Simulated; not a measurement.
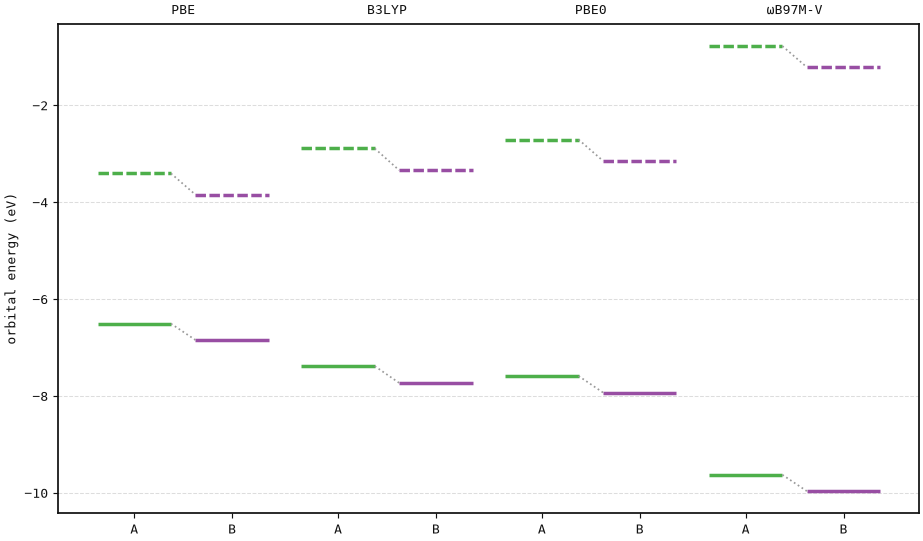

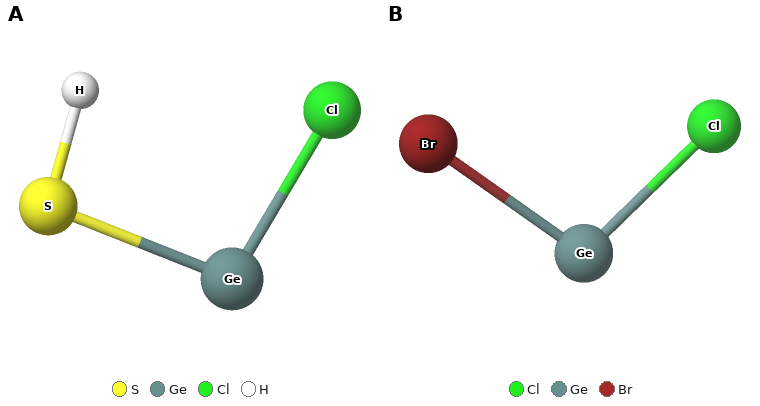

One change: A, GeHSCl (SMILES [SH][Ge][Cl]), becomes B, GeBrCl (SMILES [Cl][Ge][Br]). SH on Ge is replaced by Br. HOMO (solid) and LUMO (dashed) computed in def2-TZVPP at PBE0-D4/def2-TZVP geometries, both minima by their frequencies, gas phase.

> What does the change do to HOMO and LUMO?

PBE: the HOMO falls by 0.34 eV, the LUMO falls by 0.44 eV, and the separation goes from 3.10 to 3.00 eV. B3LYP: the HOMO falls by 0.35 eV, the LUMO falls by 0.45 eV, and the separation goes from 4.49 to 4.39 eV. PBE0: the HOMO falls by 0.34 eV, the LUMO falls by 0.44 eV, and the separation goes from 4.88 to 4.78 eV. ωB97M-V: the HOMO falls by 0.34 eV, the LUMO falls by 0.44 eV, and the separation goes from 8.85 to 8.75 eV.

> Do the functionals agree on the effect?

They agree on the direction for both levels; the HOMO shift lies between −0.35 and −0.34 eV and the LUMO shift between −0.45 and −0.44 eV, while the separations themselves differ by up to 5.8 eV between functionals.
